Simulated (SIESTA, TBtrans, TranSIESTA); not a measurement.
# two Au(100) faces with their outer planes 2.6 Å apart: electron transport, first of a series

Aim: the trend of the conductance over a series that starts from two Au(100) faces with their outer planes 2.6 Å apart. The current runs along the third cell vector; the first and last atoms are layers of the leads.

Program: SIESTA 5.4.2, TranSIESTA 5.4.2 and TBtrans 5.4.2. Level of theory: PBEsol, numerical atomic orbitals (DZP), PseudoDojo norm-conserving files converted to PSML; Green functions with half-infinite leads, in the first sound run; inputs show where later runs differ. Results are calculated unless marked as measured.

## Step 1: Set-up

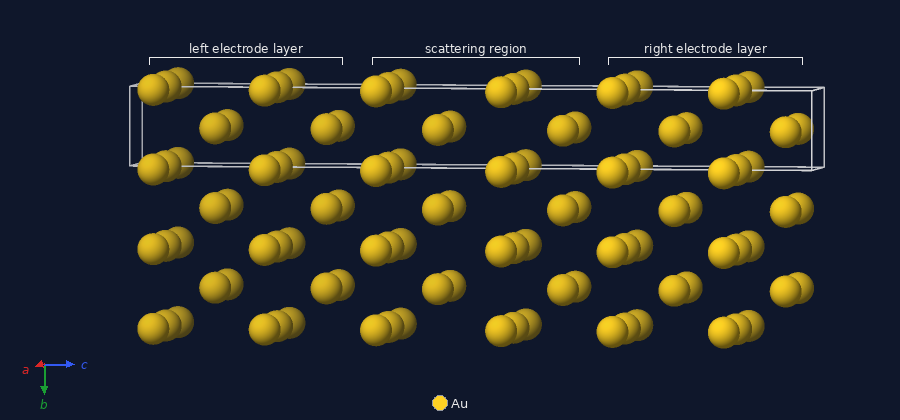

The starting structure, seen from the side, with the c axis across the page (gold yellow). 2×3×1 cells are drawn. Some periodic images of atoms are drawn too.

The cell holds 12 atoms: 12 Au. Cell: a = 2.949 Å, b = 2.949 Å, c = 25.535 Å, α = 90.0°, β = 90.0°, γ = 90.0°. Regions: left electrode layer, 4 atoms (4 Au); scattering region, 4 atoms (4 Au); right electrode layer, 4 atoms (4 Au). The structure's axis is c.

Structure file:

```xyz
12
Lattice="2.9486 0.0000 0.0000 0.0000 2.9486 0.0000 0.0000 0.0000 25.5350" Properties=species:S:1:pos:R:3 pbc="T T T"
Au    0.0000    0.0000    1.0425
Au    1.4743    1.4743    3.1275
Au    0.0000    0.0000    5.2125
Au    1.4743    1.4743    7.2975
Au    0.0000    0.0000    9.3825
Au    1.4743    1.4743   11.4675
Au    0.0000    0.0000   14.0675
Au    1.4743    1.4743   16.1525
Au    0.0000    0.0000   18.2375
Au    1.4743    1.4743   20.3225
Au    0.0000    0.0000   22.4075
Au    1.4743    1.4743   24.4925
```

## Step 2: The electrode

The half-infinite leads enter through self-energies, which come from the Hamiltonian of one bulk principal layer. This run also gives the lead's Fermi level, to which the junction is matched.

ELEC.fdf

```
SystemLabel ELEC
NumberOfAtoms 4
NumberOfSpecies 1
%block ChemicalSpeciesLabel
  1 79 Au
%endblock ChemicalSpeciesLabel
LatticeConstant 1.0 Ang
%block LatticeVectors
  2.948635 0.000000 0.000000
  0.000000 2.948635 0.000000
  0.000000 0.000000 8.340000
%endblock LatticeVectors
AtomicCoordinatesFormat Ang
%block AtomicCoordinatesAndAtomicSpecies
  0.000000 0.000000 1.042500 1
  1.474318 1.474318 3.127500 1
  0.000000 0.000000 5.212500 1
  1.474318 1.474318 7.297500 1
%endblock AtomicCoordinatesAndAtomicSpecies
XC.Functional GGA
XC.Authors PBEsol
PAO.BasisSize DZP
PAO.EnergyShift 0.01 Ry
PAO.SplitNorm 0.15
Mesh.Cutoff 300 Ry
ElectronicTemperature 300 K
Spin non-polarized
MaxSCFIterations 200
SCF.MustConverge true
SCF.DM.Tolerance 0.0001
SCF.H.Tolerance 0.001 eV
SCF.Mixer.Method Pulay
SCF.Mixer.Weight 0.05
SCF.Mixer.History 10
WriteMullikenPop 1
%block kgrid.MonkhorstPack
  10 0 0 0.0
  0 10 0 0.0
  0 0 12 0.0
%endblock kgrid.MonkhorstPack
Diag.ParallelOverK true
TS.HS.Save true
TS.DE.Save true
```

Launch:

```sh
OMP_NUM_THREADS=1 mpirun -n 4 siesta ELEC.fdf > s0.lead.out
```

Output:

```text
[set-up: chosen lines alone; mixer, timer, moment and ruler lines and repeats of a warning are left out throughout]
                           *  WELCOME TO SIESTA  *
reinit: Reading from file ELEC.fdf
reinit: System Label: ELEC
Semicore shell(s) with  8 electrons included in the valence for Au
%block PAO.Basis                 # Define Basis set
# WARNING: This information might be incomplete!
Au                    5                    # Species label, number of l-shells
 n=5   0   1                         # n, l, Nzeta
   2.437
   1.000
 n=6   0   2                         # n, l, Nzeta
   6.081      4.409
   1.000      1.000
 n=5   1   1                         # n, l, Nzeta
   2.873
   1.000
 n=6   1   1                         # n, l, Nzeta
   6.081
   1.000
 n=5   2   2                         # n, l, Nzeta
   4.658      3.122
   1.000      1.000
%endblock PAO.Basis
siesta: System type = bulk
initatomlists: Number of atoms, orbitals, and projectors:      4    76   100
redata: Spin configuration                          = none
redata: Mesh Cutoff                                 =   300.0000 Ry
redata: Max. number of SCF Iter                     =      200
Total number of electrons:    76.000000
siesta: k-grid: Number of k-points = 660
Attempting to read DM from file... Failed...
InitMesh: MESH = 32 x 32 x 90 = 92160
InitMesh: Mesh cutoff (required, used) =   300.000   321.851 Ry
[...]
iscf     Eharris(eV)        E_KS(eV)     FreeEng(eV)     dDmax    Ef(eV) dHmax(eV)
   scf:    1   -16004.522657   -16026.407239   -16026.412043  1.749350  0.507079 12.387401
   scf:    2   -16032.832633   -16029.679332   -16029.683775  0.101178  0.216594 10.947919
   scf:    3   -16046.017026   -16041.122308   -16041.125979  0.636787 -1.651504  0.119059
   scf:    4   -16041.100086   -16041.113206   -16041.116804  0.014430 -1.708999  0.204099
   scf:    5   -16041.128908   -16041.123220   -16041.126903  0.010944 -1.757058  0.038223
   scf:    6   -16041.122219   -16041.122949   -16041.126656  0.004642 -1.744052  0.053883
   scf:    7   -16041.123476   -16041.123314   -16041.127008  0.003024 -1.751718  0.002777
   scf:    8   -16041.123314   -16041.123314   -16041.127008  0.000158 -1.750348  0.000820
mix: Pulay -- inversion failed, > SVD [rank/size] 4 / 7
   scf:    9   -16041.123313   -16041.123314   -16041.127008  0.000025 -1.750671  0.000990
SCF Convergence by DM+H criterion
max |DM_out - DM_in|         :     0.0000246372
max |H_out - H_in|      (eV) :     0.0009904835
SCF cycle converged after 9 iterations
[...]
siesta: E_KS(eV) =           -16041.1233
[...]
Max    0.004906    constrained
[...]
siesta: Final energy (eV):
siesta:  Band Struct. =   -2517.104011
siesta:       Kinetic =    4614.808031
siesta:       Hartree =    2952.879177
siesta:         Edftu =       0.000000
siesta:       Eso     =       0.000000
siesta:    Ext. field =       0.000000
siesta:         Exch. =   -2555.791726
siesta:         Corr. =    -174.682911
siesta:     Bulk bias =       0.000000
siesta:   Exch.-corr. =   -2730.474637
siesta:  Ion-electron =  -11014.822919
siesta:       Ion-ion =   -9863.512965
siesta:       Ekinion =       0.000000
siesta: D3 dispersion =       0.000000
siesta:         Total =  -16041.123314
siesta:         Fermi =      -1.750671
[...]
WARNING: BASIS_ENTHALPY and BASIS_HARRIS_ENTHALPY files are deprecated. They will be removed in future releases.
[...]
Mulliken Atomic Populations:
Atom #   charge [q] valence [e]  Species
     1     0.000000   19.000000  Au
     2    -0.000000   19.000000  Au
     3     0.000000   19.000000  Au
     4    -0.000000   19.000000  Au
--------------------
 Total    -0.000000
[...]
Job completed
Job completed
```

It took 9.6 s on 4 MPI ranks of Arm Neoverse V1, shared host; peak memory 0.64 GiB.

Numbers from this step:

```
free energy                                    : -16041.1270 eV
Fermi energy                                   : -1.751 eV
orbitals                                       : 76
largest coupling past the next principal layer : 0 eV
```

SIESTA lists orbital radii in bohr. The longest on the lead's atoms, 6.08 bohr, is 3.22 Å, so two such orbitals overlap up to 6.44 Å; the nearest atoms of layers two apart are 10.63 Å apart. The projectors of the pseudopotentials let the Hamiltonian reach a little farther than the overlap.

A principal layer may touch only the next one. The stored Hamiltonian has no element past the next layer.

## Step 3: The junction at zero bias, case gap 2.6 Å

This step: PBEsol, numerical atomic orbitals (DZP), PseudoDojo norm-conserving files converted to PSML; open system by non-equilibrium Green functions (TranSIESTA 5.4.2).

Now the junction itself. A periodic cycle gives a start, then the density is found from Green functions with open boundaries, summed on a complex contour that starts below the deepest valence shell.

DEV.fdf

```
SystemLabel DEV
NumberOfAtoms 12
NumberOfSpecies 1
%block ChemicalSpeciesLabel
  1 79 Au
%endblock ChemicalSpeciesLabel
LatticeConstant 1.0 Ang
%block LatticeVectors
  2.948635 0.000000 0.000000
  0.000000 2.948635 0.000000
  0.000000 0.000000 25.535000
%endblock LatticeVectors
AtomicCoordinatesFormat Ang
%block AtomicCoordinatesAndAtomicSpecies
  0.000000 0.000000 1.042500 1
  1.474318 1.474318 3.127500 1
  0.000000 0.000000 5.212500 1
  1.474318 1.474318 7.297500 1
  0.000000 0.000000 9.382500 1
  1.474318 1.474318 11.467500 1
  0.000000 0.000000 14.067500 1
  1.474318 1.474318 16.152500 1
  0.000000 0.000000 18.237500 1
  1.474318 1.474318 20.322500 1
  0.000000 0.000000 22.407500 1
  1.474318 1.474318 24.492500 1
%endblock AtomicCoordinatesAndAtomicSpecies
XC.Functional GGA
XC.Authors PBEsol
PAO.BasisSize DZP
PAO.EnergyShift 0.01 Ry
PAO.SplitNorm 0.15
Mesh.Cutoff 300 Ry
ElectronicTemperature 300 K
Spin non-polarized
MaxSCFIterations 200
SCF.MustConverge true
SCF.DM.Tolerance 0.002
SCF.H.Tolerance 0.03 eV
TS.SCF.DM.Tolerance 0.0001
TS.SCF.H.Tolerance 2.205e-04 Ry
SCF.Mixer.Method Pulay
SCF.Mixer.Weight 0.05
SCF.Mixer.History 10
WriteMullikenPop 1
%block kgrid.MonkhorstPack
  10 0 0 0.0
  0 10 0 0.0
  0 0 2 0.0
%endblock kgrid.MonkhorstPack
%block TS.Elecs
  Left
  Right
%endblock TS.Elecs
%block TS.Elec.Left
  HS ELEC.TSHS
  DM-init bulk
  chemical-potential Left
  semi-inf-direction -A3
  electrode-position 1
  bulk true
  Eta 0.0001 eV
  Out-of-core true
  tbt.Out-of-core false
%endblock TS.Elec.Left
%block TS.Elec.Right
  HS ELEC.TSHS
  DM-init bulk
  chemical-potential Right
  semi-inf-direction +A3
  electrode-position end -1
  bulk true
  Eta 0.0001 eV
  Out-of-core true
  tbt.Out-of-core false
%endblock TS.Elec.Right
%block TS.ChemPots
  Left
  Right
%endblock TS.ChemPots
%block TS.ChemPot.Left
  mu V/2
  contour.eq
    begin
      C-Left
      T-Left
    end
%endblock TS.ChemPot.Left
%block TS.Contour.C-Left
  part circle
  from -130.0 eV + V/2 to -10 kT + V/2
  points 40
  method g-legendre
%endblock TS.Contour.C-Left
%block TS.Contour.T-Left
  part tail
  from prev to inf
  points 10
  method g-fermi
%endblock TS.Contour.T-Left
%block TS.ChemPot.Right
  mu -V/2
  contour.eq
    begin
      C-Right
      T-Right
    end
%endblock TS.ChemPot.Right
%block TS.Contour.C-Right
  part circle
  from -130.0 eV - V/2 to -10 kT - V/2
  points 40
  method g-legendre
%endblock TS.Contour.C-Right
%block TS.Contour.T-Right
  part tail
  from prev to inf
  points 10
  method g-fermi
%endblock TS.Contour.T-Right
TS.Elecs.Neglect.Principal true
TS.Contours.Eq.Pole 2.5 eV
%block TS.Contours.nEq
  neq
%endblock TS.Contours.nEq
%block TS.Contour.nEq.neq
  part line
  from -|V|/2 - 5 kT to |V|/2 + 5 kT
  delta 0.02 eV
  method mid-rule
%endblock TS.Contour.nEq.neq
Diag.ParallelOverK true
SaveElectrostaticPotential true
DM.UseSaveDM true
SolutionMethod transiesta
TS.Voltage 0 eV
TS.SCF.dQ.Converge false
TS.Contours.nEq.Eta 0.005 eV
```

Launch:

```sh
OMP_NUM_THREADS=1 mpirun -n 4 siesta DEV.fdf > s0.scf0.out
```

Output:

```text
[set-up: chosen lines alone; mixer, timer, moment and ruler lines and repeats of a warning are left out throughout]
                           *  WELCOME TO SIESTA  *
reinit: Reading from file DEV.fdf
reinit: System Label: DEV
Semicore shell(s) with  8 electrons included in the valence for Au
# WARNING: This information might be incomplete!
siesta: System type = bulk
initatomlists: Number of atoms, orbitals, and projectors:     12   228   300
redata: Spin configuration                          = none
redata: Mesh Cutoff                                 =   300.0000 Ry
redata: Max. number of SCF Iter                     =      200
Total number of electrons:   228.000000
siesta: k-grid: Number of k-points = 116
Electrode: Left has very few k-points in the semi-infinite direction, at least 20 is recommended.
ts: Voltage                                         =    0.0000 Volts
ts: Electronic temperature                          =  300.000000 K
ts: Solution method                                 =    BTD
ts:           >> Electrodes <<
ts: >> Left
ts:   Semi-infinite direction for electrode         = negative wrt. E3
ts:   Chemical shift                                =    0.000000 eV
ts:   Electronic temperature                        =  300.000000 K
ts:   Bulk H, S in electrode region                 =    T
ts: >> Right
ts:   Semi-infinite direction for electrode         = positive wrt. E3
ts:   Chemical shift                                =    0.000000 eV
ts:   Electronic temperature                        =  300.000000 K
ts:   Bulk H, S in electrode region                 =    T
ts:            >> Residual contour <<
ts:    Number of poles                              =   16
ts:          >> Equilibrium contour <<
 Left principal cell is perfect!
 Right principal cell is perfect!
Attempting to read DM, EDM from TSDE file... Failed...
Attempting to read DM from file... Failed...
transiesta: Initialization run using siesta
InitMesh: MESH = 32 x 32 x 270 = 276480
InitMesh: Mesh cutoff (required, used) =   300.000   309.000 Ry
[...]
iscf     Eharris(eV)        E_KS(eV)     FreeEng(eV)     dDmax    Ef(eV) dHmax(eV)
   scf:    1   -47999.024532   -48073.808489   -48073.821602  1.731061  0.445451 21.302820
   scf:    2   -48033.672855   -48070.330715   -48070.339443  0.303688  0.522129 71.648479
   scf:    3   -48093.846092   -48084.002249   -48084.011954  0.078271  0.261442 42.986791
   scf:    4   -48124.931362   -48107.411283   -48107.420572  0.280768 -0.785218 12.927016
   scf:    5   -48130.877440   -48122.273980   -48122.281677  0.367288 -2.041245  3.513158
   scf:    6   -48122.931824   -48122.725406   -48122.733650  0.074456 -2.354330  0.904616
   scf:    7   -48122.788460   -48122.769832   -48122.778019  0.031323 -2.411708  0.486221
   scf:    8   -48122.693282   -48122.756239   -48122.764124  0.040904 -2.386817  0.877853
   scf:    9   -48122.792135   -48122.779773   -48122.787703  0.018141 -2.416920  0.683818
   scf:   10   -48122.772758   -48122.781121   -48122.789143  0.009182 -2.432533  0.536858
   scf:   11   -48122.744812   -48122.766693   -48122.774771  0.007054 -2.444632  1.533346
   scf:   12   -48122.782490   -48122.783015   -48122.790967  0.010964 -2.437822  0.192824
   scf:   13   -48122.785511   -48122.785081   -48122.792994  0.005573 -2.436138  0.291986
   scf:   14   -48122.784523   -48122.785651   -48122.793562  0.003951 -2.442760  0.213244
   scf:   15   -48122.785711   -48122.785802   -48122.793711  0.001981 -2.447131  0.128932
   scf:   16   -48122.786052   -48122.786021   -48122.793917  0.001994 -2.447952  0.002130
SCF Convergence by DM+H criterion
max |DM_out - DM_in|         :     0.0019941691
max |H_out - H_in|      (eV) :     0.0021298927
SCF cycle converged after 16 iterations
[...]
*  WELCOME TO TRANSIESTA  *
[...]
transiesta: Initializing bulk DM in electrodes.
[...]
transiesta: Charge distribution, target =    228.00000
Total charge                  [Q]  :    228.00399
Device                        [D]  :     75.39959
Left                          [E1] :    75.40601
Left                 / device [C1] :     0.59919
Right                         [E2] :    75.40601
Right                / device [C2] :     0.59919
Other                         [O]  :      0.59399
Excess charge                [dQ]  :  3.98622E-03
ts-q:         D        E1        C1        E2        C2         dQ
ts-q:    75.426    75.406     0.605    75.406     0.605  0.418E-01
[...]
iscf     Eharris(eV)        E_KS(eV)     FreeEng(eV)     dDmax    Ef(eV) dHmax(eV)
ts-scf:    1   -57859.001244   -57858.757844   -57858.757844  0.010910 -2.447952  1.211292
ts-q:    75.327    75.406     0.576    75.406     0.576 -0.115E+00
ts-scf:    2   -57856.036160   -57857.668284   -57857.668284  0.029705 -2.447952  3.807847
ts-q:    75.402    75.406     0.597    75.406     0.597  0.284E-02
ts-scf:    3   -57859.317441   -57858.497043   -57858.497043  0.021967 -2.447952  0.044637
ts-q:    75.403    75.406     0.596    75.406     0.596  0.115E-02
ts-scf:    4   -57858.434552   -57858.466335   -57858.466335  0.000498 -2.447952  0.010776
ts-q:    75.403    75.406     0.596    75.406     0.597  0.208E-02
ts-scf:    5   -57858.480596   -57858.473187   -57858.473187  0.000456 -2.447952  0.030002
ts-q:    75.404    75.406     0.597    75.406     0.597  0.379E-02
ts-scf:    6   -57858.480110   -57858.476160   -57858.476160  0.001114 -2.447952  0.064425
ts-q:    75.404    75.406     0.596    75.406     0.596  0.132E-02
ts-scf:    7   -57858.418560   -57858.448143   -57858.448143  0.000745 -2.447952  0.006875
ts-q:    75.404    75.406     0.597    75.406     0.597  0.400E-02
ts-scf:    8   -57858.496147   -57858.471382   -57858.471382  0.000966 -2.447952  0.063278
mix: Pulay -- inversion failed, > SVD [rank/size] 5 / 7
ts-q:    75.404    75.406     0.596    75.406     0.596  0.117E-02
ts-scf:    9   -57858.405692   -57858.439444   -57858.439444  0.000859 -2.447952  0.003550
ts-q:    75.404    75.406     0.596    75.406     0.596  0.128E-02
ts-scf:   10   -57858.442371   -57858.440873   -57858.440873  0.000032 -2.447952  0.001083
SCF Convergence by DM+H criterion
max |DM_out - DM_in|         :     0.0000316350
max |H_out - H_in|      (eV) :     0.0010829929
     Q(TS) - Q(dev)          :     0.0012773506
SCF cycle converged after 10 iterations
[...]
siesta: E_KS(eV) =           -48122.7718
[...]
Max    0.484910    constrained
[...]
Max    0.484910    constrained
[...]
transiesta: Charge distribution, target =    228.00000
Total charge                  [Q]  :    228.00128
Device                        [D]  :     75.40378
Left                          [E1] :    75.40601
Left                 / device [C1] :     0.59575
Right                         [E2] :    75.40601
Right                / device [C2] :     0.59575
Other                         [O]  :      0.59399
Excess charge                [dQ]  :  1.27735E-03
[...]
siesta: Final energy (eV):
siesta:  Band Struct. =   -7700.937892
siesta:       Kinetic =   13843.810433
siesta:       Hartree =    9285.710589
siesta:         Edftu =       0.000000
siesta:       Eso     =       0.000000
siesta:    Ext. field =       0.000000
siesta:         Exch. =   -7666.278218
siesta:         Corr. =    -523.616985
siesta:     Bulk bias =       0.000000
siesta:   Exch.-corr. =   -8189.895203
siesta:  Ion-electron =  -34049.678886
siesta:       Ion-ion =  -29012.718704
siesta:       Ekinion =       0.000000
siesta: D3 dispersion =       0.000000
siesta:         Total =  -48122.771771
ts:         E-dN  =       0.000000
ts:     Band Stru =   -2559.453012
ts:       Kinetic =    4622.690697
ts:      Ion-elec =  -34564.228252
ts:         Total =  -57858.440873
siesta:         Fermi =      -2.447952
siesta: Atomic forces (eV/Ang):
siesta:      1    0.000002    0.000002    0.003332
siesta:      2   -0.000001   -0.000001   -0.007336
siesta:      3    0.000002    0.000002    0.023262
siesta:      4    0.000000    0.000000   -0.069810
siesta:      5    0.000001    0.000001    0.067986
siesta:      6   -0.000001   -0.000001    0.484909
siesta:      7    0.000001    0.000001   -0.484910
siesta:      8   -0.000000   -0.000000   -0.067988
siesta:      9    0.000002    0.000002    0.069813
siesta:     10   -0.000006   -0.000006   -0.023260
siesta:     11    0.000002    0.000002    0.007336
siesta:     12   -0.000001   -0.000001   -0.003332
siesta: ----------------------------------------
siesta:    Tot    0.000000    0.000000    0.000001
[...]
WARNING: BASIS_ENTHALPY and BASIS_HARRIS_ENTHALPY files are deprecated. They will be removed in future releases.
[...]
Mulliken Atomic Populations:
Atom #   charge [q] valence [e]  Species
     1     0.000000   19.000000  Au
     2    -0.000000   19.000000  Au
     3    -0.000107   19.000107  Au
     4    -0.000770   19.000770  Au
     5    -0.014323   19.014323  Au
     6     0.014562   18.985438  Au
     7     0.014561   18.985439  Au
     8    -0.014323   19.014323  Au
     9    -0.000770   19.000770  Au
    10    -0.000107   19.000107  Au
    11     0.000000   19.000000  Au
    12    -0.000000   19.000000  Au
--------------------
 Total    -0.001277
[...]
Job completed
Job completed
```

Run time: 72 s. Hardware: 4 MPI ranks; peak memory 0.76 GiB.

This step gave:

| Property | Result |
| --- | --- |
| orbitals | 228 |
| excess charge of the open region | 0.00128 e |

The potential energy less E_F, planar mean oscillates, so the rows of the table below give means over windows of 2.08 Å about each position, cut where the curve ends. Its maxima inside the range that stand out by 2 % of the span (Å: eV): 2.1: -0.714, 4.2: -0.709, 6.2: -0.700, 8.3: -0.703, 10.4: -0.643, 12.8: 2.67, 15.1: -0.643, 17.2: -0.703, 19.3: -0.700, 21.4: -0.709, 23.5: -0.714. Its minima: 1.0: -25.5, 3.1: -25.5, 5.2: -25.4, 7.3: -25.4, 9.4: -25.4, 11.4: -25.3, 14.1: -25.3, 16.2: -25.4, 18.3: -25.4, 20.3: -25.4, 22.4: -25.5, 24.5: -25.5.

Electrostatic, planar mean. The potential energy less E_F, planar mean by z; means over each step:

```
z (Å)  potential energy less E_F, planar mean (eV)
 1.04                                        -11.8
 3.12                                        -11.8
 5.20                                        -11.7
 7.28                                        -11.7
 9.36                                        -11.7
11.44                                        -11.3
13.52                                        -9.64
15.60                                        -11.7
17.68                                        -11.7
19.76                                        -11.7
21.84                                        -11.7
23.92                                        -11.7
```

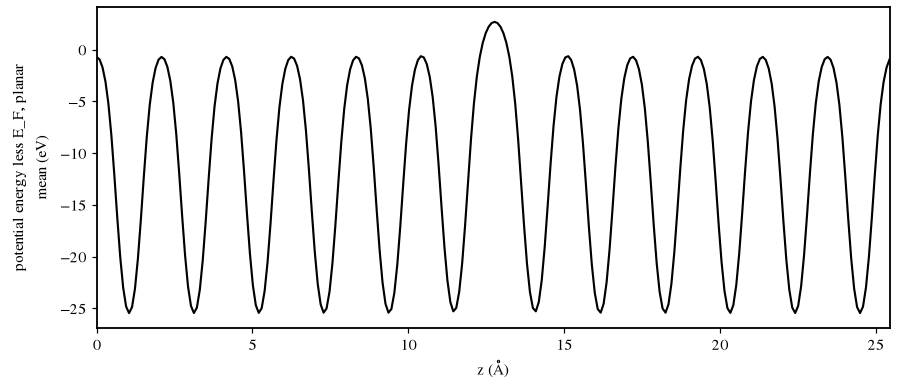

Potential energy less E_F, planar mean, plotted against z.

The open region is not held to a fixed charge; it ends 0.0013 electron over neutrality, which is small.

[end of part 1 of 4]

[Logs are printed without paths, hosts, clocks, repeated set-up lines and the standing remarks that a program may print on its own settings, such as how far it seeks lower states.]

[Hosts, paths, dates, database ids (printed as entryN), source tags and the programs' standing remarks are cut or masked in the printed files.]

[The hand estimate by Mott's formula is printed only where it lies within 25 % of the full integral.]
